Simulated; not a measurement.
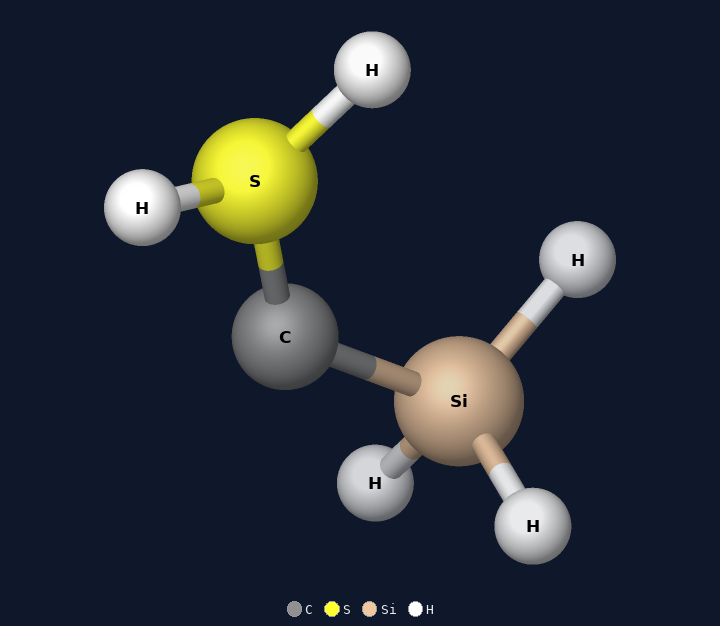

Charge +1, singlet. Computed geometry: PBE0-D4/def2-TZVP optimisation. No frequency run is at hand to confirm it as a minimum. Level of theory: RKS PBE0-D4/def2-TZVPP.

> Estimate the LUMO energy (Kohn–Sham orbital).

−9.13 eV.

> What is the HOMO energy (Kohn–Sham orbital)?

−13.00 eV.

> Give the dispersion correction at this level.

−10.5 kJ/mol.

Run time: the PBE0-D4/def2-TZVPP run behind this (8 atoms in its input) took 2.2 s of wall time on 2 threads of Arm Neoverse V2. The host was shared, so the time is rough. The program was a development build.
